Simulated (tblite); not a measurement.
**Geometry relaxation, with input and output: C3H8O3SSi (part 1 of 2)**

- system: C3H8O3SSi
- method: GFN2-xTB geometry optimisation, gas phase (tblite 0.8.0)

It belongs to a series of runs on one base structure; here: H on Si replaced by OCH3.

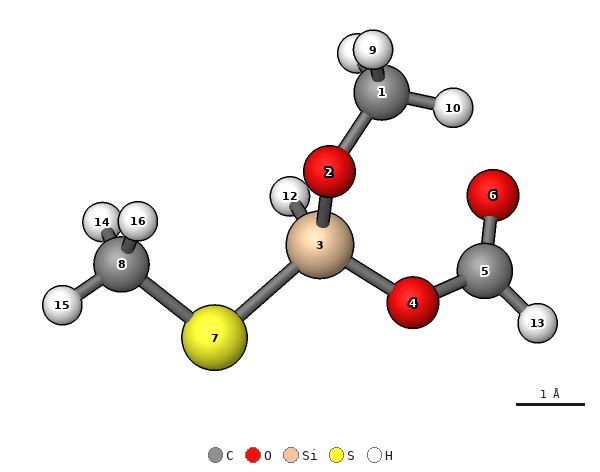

Figure 1. The structure as given in the input (ball-and-stick view, seen at a tilt; atoms are numbered from 1 in the order of the input).

**The input**
```
{"job": {"kind": "relax", "xc": "GFN2-xTB", "basis": "xTB"}, "charge": 0, "multiplicity": 1}
C      0.065400     2.103900     0.061100
O     -0.260200     0.830200     0.574700
Si     0.304100    -0.521100    -0.217600
O      1.906300    -0.755600     0.009400
C      2.855900    -0.095500    -0.653100
O      2.690900     0.772200    -1.508100
S     -0.740700    -2.201000     0.597300
C     -2.468200    -1.720200     0.454300
H     -0.489500     2.849200     0.644800
H      1.120400     2.324100     0.173100
H     -0.253700     2.203700    -0.987100
H     -0.053100    -0.439100    -1.656500
H      3.842700    -0.445800    -0.322100
H     -2.734500    -1.545000    -0.598500
H     -3.107600    -2.526200     0.830100
H     -2.685600    -0.825000     1.049700
```

The first line tells a small driver script what to run in tblite; the rest is the geometry in Å.

Launched with:
```bash
OMP_NUM_THREADS=1 python <driver script> task.json out
```

**The program's output**
```
step      E/eV     max force
  0    -755.86875    3.053
  1    -755.95782    3.782
  2    -756.03433    0.605
  3    -756.04724    0.325
  4    -756.06175    0.283
  5    -756.06673    0.230
  6    -756.07611    0.252
  7    -756.08355    0.247
  8    -756.09220    0.221
  9    -756.09985    0.231
 10    -756.10859    0.269
 11    -756.11749    0.281
 12    -756.12456    0.196
 13    -756.12860    0.144
 14    -756.13164    0.146
 15    -756.13460    0.139
 16    -756.13672    0.090
 17    -756.13796    0.089
 18    -756.13885    0.079
 19    -756.13985    0.088
 20    -756.14102    0.084
 21    -756.14208    0.081
 22    -756.14299    0.069
 23    -756.14393    0.090
 24    -756.14506    0.097
 25    -756.14613    0.073
 26    -756.14680    0.048
 27    -756.14716    0.038
 28    -756.14748    0.049
 29    -756.14790    0.071
 30    -756.14844    0.073
 31    -756.14899    0.057
 32    -756.14940    0.040
 33    -756.14968    0.037
 34    -756.14993    0.052
 35    -756.15023    0.046
 36    -756.15056    0.050
 37    -756.15086    0.049
 38    -756.15117    0.052
 39    -756.15154    0.071
 40    -756.15198    0.067
 41    -756.15242    0.053
 42    -756.15272    0.040
 43    -756.15290    0.048
 44    -756.15308    0.051
 45    -756.15333    0.051
 46    -756.15370    0.066
 47    -756.15421    0.079
 48    -756.15489    0.098
 49    -756.15577    0.100
 50    -756.15678    0.074
 51    -756.15776    0.106
 52    -756.15858    0.079
 53    -756.15883    0.268
 54    -756.15971    0.074
 55    -756.16014    0.055
 56    -756.16081    0.060
 57    -756.16118    0.045
 58    -756.16168    0.051
 59    -756.16204    0.040
 60    -756.16240    0.044
 61    -756.16268    0.053
 62    -756.16295    0.036
 63    -756.16325    0.048
 64    -756.16363    0.051
 65    -756.16410    0.053
 66    -756.16470    0.060
 67    -756.16550    0.065
 68    -756.16646    0.109
 69    -756.16713    0.052
 70    -756.16761    0.037
 71    -756.16775    0.026
 72    -756.16785    0.029
 73    -756.16793    0.024
 74    -756.16803    0.032
 75    -756.16813    0.037
 76    -756.16827    0.036
 77    -756.16844    0.034
 78    -756.16859    0.034
 79    -756.16872    0.035
 80    -756.16887    0.043
 81    -756.16909    0.060
 82    -756.16940    0.064
 83    -756.16971    0.056
 84    -756.16997    0.043
 85    -756.17016    0.052
 86    -756.17037    0.036
 87    -756.17066    0.029
 88    -756.17087    0.024
 89    -756.17098    0.022
 90    -756.17106    0.022
 91    -756.17116    0.024
 92    -756.17133    0.029
 93    -756.17156    0.035
 94    -756.17181    0.046
 95    -756.17200    0.053
 96    -756.17214    0.034
 97    -756.17225    0.030
 98    -756.17239    0.029
 99    -756.17258    0.040
100    -756.17277    0.041
101    -756.17300    0.034
102    -756.17326    0.039
103    -756.17353    0.054
104    -756.17379    0.052
105    -756.17400    0.036
106    -756.17418    0.019
107    -756.17423    0.020
108    -756.17427    0.015
109    -756.17431    0.016
110    -756.17438    0.014
111    -756.17445    0.017
112    -756.17453    0.020
113    -756.17459    0.022
114    -756.17466    0.022
115    -756.17474    0.021
116    -756.17486    0.036
117    -756.17500    0.031
118    -756.17513    0.026
119    -756.17518    0.014
120    -756.17519    0.014
121    -756.17521    0.012
122    -756.17524    0.011
123    -756.17526    0.013
124    -756.17528    0.012
125    -756.17529    0.006
```

**Trajectory as extended XYZ (Å, eV, eV/Å), 14 of the 126 frames kept, from step=0 to step=125**
```
16
Properties=species:S:1:pos:R:3:forces:R:3 step=0 energy=-755.86875
C     0.0654    2.1039    0.0611   -0.6720   0.5610   0.1910
O    -0.2602    0.8302    0.5747    0.6740  -0.9410  -0.9360
Si    0.3041   -0.5211   -0.2176   -1.8280   0.6730   0.0970
O     1.9063   -0.7556    0.0094    0.9340   0.4820  -0.5780
C     2.8559   -0.0955   -0.6531   -0.7110   1.3980  -1.4030
O     2.6909    0.7722   -1.5081    0.1850  -2.1560   2.1540
S    -0.7407   -2.2010    0.5973    0.6430  -0.0050   0.1390
C    -2.4682   -1.7202    0.4543   -0.9280   0.4400  -0.2270
H    -0.4895    2.8492    0.6448    0.0080  -0.1830   0.0070
H     1.1204    2.3241    0.1731    0.2110  -0.1010  -0.1850
H    -0.2537    2.2037   -0.9871    0.2940  -0.1030   0.2680
H    -0.0531   -0.4391   -1.6565    0.2700  -0.0020   0.4400
H     3.8427   -0.4458   -0.3221    0.0490   0.0860  -0.0550
H    -2.7345   -1.5450   -0.5985    0.1980   0.0050   0.3870
H    -3.1076   -2.5262    0.8301    0.4220   0.0480  -0.0600
H    -2.6856   -0.8250    1.0497    0.2510  -0.2010  -0.2390
16
Properties=species:S:1:pos:R:3:forces:R:3 step=10 energy=-756.10859
C     0.0503    2.1372    0.0703   -0.0330  -0.0070  -0.0060
O    -0.2525    0.8206    0.4879    0.1260  -0.0480  -0.2330
Si    0.2301   -0.5217   -0.2692    0.0950  -0.0440  -0.0860
O     1.8612   -0.8099   -0.0308   -0.1330   0.0830  -0.1070
C     2.8022   -0.1280   -0.6365   -0.0250  -0.0400   0.0190
O     2.6431    0.7351   -1.4467   -0.1280  -0.0240   0.0670
S    -0.7005   -2.1670    0.6735    0.1090   0.0950  -0.1050
C    -2.4485   -1.6957    0.4532    0.0840  -0.0030   0.0360
H    -0.5261    2.8022    0.7117    0.0780   0.0830  -0.0650
H     1.1206    2.3408    0.1534   -0.0920  -0.0290   0.1310
H    -0.2219    2.2723   -0.9785   -0.0930   0.0530   0.0990
H    -0.0217   -0.4623   -1.7085   -0.0170  -0.0590   0.1230
H     3.7952   -0.4557   -0.2975    0.1170  -0.0600   0.0600
H    -2.6828   -1.5246   -0.5911    0.1010  -0.0620  -0.0320
H    -3.0162   -2.5357    0.8331   -0.1290   0.0460   0.0320
H    -2.6399   -0.7986    1.0270   -0.0600   0.0170   0.0670
16
Properties=species:S:1:pos:R:3:forces:R:3 step=19 energy=-756.13985
C     0.0400    2.1611    0.0704   -0.0320  -0.0090   0.0020
O    -0.2519    0.8200    0.3984    0.0110  -0.0420  -0.0470
Si    0.2306   -0.5346   -0.3294    0.0050  -0.0140   0.0210
O     1.8429   -0.8723   -0.0575   -0.0340   0.0580  -0.0570
C     2.7818   -0.1569   -0.6182   -0.0190  -0.0190   0.0120
O     2.6010    0.7296   -1.3986    0.0060   0.0500   0.0000
S    -0.6668   -2.1439    0.6961   -0.0210   0.0330  -0.0070
C    -2.4166   -1.6864    0.4696    0.0440  -0.0090  -0.0020
H    -0.5324    2.7999    0.7434    0.0140  -0.0450   0.0040
H     1.1063    2.3550    0.1887   -0.0150   0.0220  -0.0200
H    -0.2443    2.3619   -0.9628    0.0250   0.0400   0.0200
H    -0.0324   -0.5193   -1.7639    0.0110  -0.0510   0.0690
H     3.7790   -0.4724   -0.2752    0.0650  -0.0270   0.0130
H    -2.6074   -1.5384   -0.5863   -0.0510   0.0050  -0.0050
H    -3.0089   -2.5110    0.8473   -0.0240  -0.0100   0.0120
H    -2.6284   -0.7832    1.0294    0.0150   0.0180  -0.0140
16
Properties=species:S:1:pos:R:3:forces:R:3 step=29 energy=-756.14790
C     0.0325    2.1689    0.0693   -0.0230  -0.0150   0.0140
O    -0.2586    0.8161    0.3434    0.0010  -0.0270   0.0040
Si    0.2356   -0.5526   -0.3423   -0.0210  -0.0010  -0.0110
O     1.8501   -0.8775   -0.0848   -0.0170   0.0260  -0.0190
C     2.7962   -0.1496   -0.6174   -0.0090  -0.0070   0.0210
O     2.6289    0.7695   -1.3619   -0.0120   0.0190   0.0080
S    -0.6696   -2.1435    0.7093   -0.0490   0.0470  -0.0210
C    -2.4187   -1.6802    0.4721    0.0380  -0.0010   0.0110
H    -0.5409    2.7706    0.7744    0.0110  -0.0020  -0.0030
H     1.0978    2.3649    0.1937   -0.0070  -0.0110  -0.0160
H    -0.2543    2.4216   -0.9520    0.0050  -0.0210   0.0170
H    -0.0403   -0.6031   -1.7700    0.0190  -0.0020  -0.0170
H     3.7887   -0.4907   -0.2824    0.0510  -0.0140  -0.0010
H    -2.6209   -1.5484   -0.5853    0.0110  -0.0040   0.0320
H    -3.0183   -2.4925    0.8679    0.0120   0.0180   0.0110
H    -2.6159   -0.7643    1.0175   -0.0110  -0.0030  -0.0280
16
Properties=species:S:1:pos:R:3:forces:R:3 step=38 energy=-756.15117
C     0.0217    2.1565    0.0735    0.0040  -0.0130  -0.0090
O    -0.2725    0.8012    0.3279    0.0110  -0.0090  -0.0170
Si    0.2382   -0.5570   -0.3642   -0.0140  -0.0250   0.0160
O     1.8542   -0.8730   -0.1042   -0.0090  -0.0060  -0.0030
C     2.8085   -0.1387   -0.6128   -0.0150  -0.0070  -0.0050
O     2.6496    0.8084   -1.3239    0.0090   0.0030   0.0210
S    -0.6710   -2.1275    0.7130   -0.0520   0.0050  -0.0050
C    -2.4207   -1.6671    0.4789    0.0040   0.0020  -0.0070
H    -0.5391    2.7509    0.7951    0.0070  -0.0090  -0.0310
H     1.0894    2.3448    0.1855    0.0060  -0.0050   0.0030
H    -0.2710    2.4201   -0.9427   -0.0300   0.0210   0.0150
H    -0.0222   -0.6337   -1.7951    0.0110   0.0370   0.0160
H     3.7988   -0.5068   -0.2954    0.0080   0.0120  -0.0050
H    -2.6295   -1.5621   -0.5796    0.0080  -0.0120   0.0010
H    -3.0175   -2.4698    0.8977    0.0150   0.0110   0.0110
H    -2.6247   -0.7373    0.9979    0.0380  -0.0060  -0.0030
16
Properties=species:S:1:pos:R:3:forces:R:3 step=48 energy=-756.15489
C     0.0086    2.1361    0.0666   -0.0130   0.0040   0.0030
O    -0.2847    0.7782    0.3097    0.0060   0.0200  -0.0070
Si    0.2429   -0.5745   -0.3801    0.0060   0.0220   0.0060
O     1.8616   -0.8862   -0.1233   -0.0090  -0.0320   0.0200
C     2.8176   -0.1288   -0.5940   -0.0290  -0.0220  -0.0500
O     2.6577    0.8594   -1.2470    0.0410  -0.0130   0.0400
S    -0.6737   -2.1418    0.7003   -0.0440   0.0560  -0.0670
C    -2.4187   -1.6520    0.4831    0.0090   0.0010  -0.0060
H    -0.5313    2.7218    0.8099    0.0230  -0.0010   0.0280
H     1.0808    2.3147    0.1502   -0.0290   0.0210  -0.0140
H    -0.3194    2.4252   -0.9322    0.0080  -0.0410  -0.0050
H     0.0016   -0.6126   -1.8169   -0.0010  -0.0290   0.0300
H     3.8099   -0.5248   -0.3132   -0.0410   0.0390   0.0040
H    -2.6495   -1.5934   -0.5753    0.0120  -0.0240   0.0240
H    -3.0221   -2.4204    0.9552    0.0210   0.0330  -0.0060
H    -2.5890   -0.6919    0.9585    0.0390  -0.0350  -0.0020
16
Properties=species:S:1:pos:R:3:forces:R:3 step=58 energy=-756.16168
C    -0.0219    2.1144    0.0576    0.0020  -0.0080   0.0080
O    -0.2913    0.7489    0.2886    0.0390  -0.0050   0.0070
Si    0.2508   -0.5888   -0.4157    0.0030  -0.0070  -0.0070
O     1.8641   -0.9243   -0.1642    0.0160  -0.0450   0.0180
C     2.8223   -0.1254   -0.5498    0.0120  -0.0010  -0.0260
O     2.6670    0.9379   -1.0728    0.0330   0.0190  -0.0120
S    -0.6723   -2.1766    0.6221   -0.0160   0.0130  -0.0010
C    -2.4023   -1.6206    0.4806    0.0090  -0.0150   0.0100
H    -0.5015    2.6761    0.8580   -0.0140   0.0220  -0.0020
H     1.0518    2.3005    0.0606   -0.0210  -0.0010  -0.0210
H    -0.4282    2.4155   -0.9082   -0.0170   0.0100   0.0170
H     0.0313   -0.6187   -1.8550   -0.0090   0.0120  -0.0100
H     3.8142   -0.5565   -0.3314   -0.0160   0.0030   0.0250
H    -2.7052   -1.6611   -0.5603   -0.0100   0.0210   0.0300
H    -3.0049   -2.3003    1.0723    0.0030  -0.0080  -0.0070
H    -2.4814   -0.6122    0.8692   -0.0150  -0.0080  -0.0290
```

Time and hardware: the GFN2-xTB geometry optimisation behind this (16 atoms in its input) needed 1.6 s (wall time) on one thread of Arm Neoverse N1, with a peak memory of 0.18 GiB. The host was shared, so the time is rough.
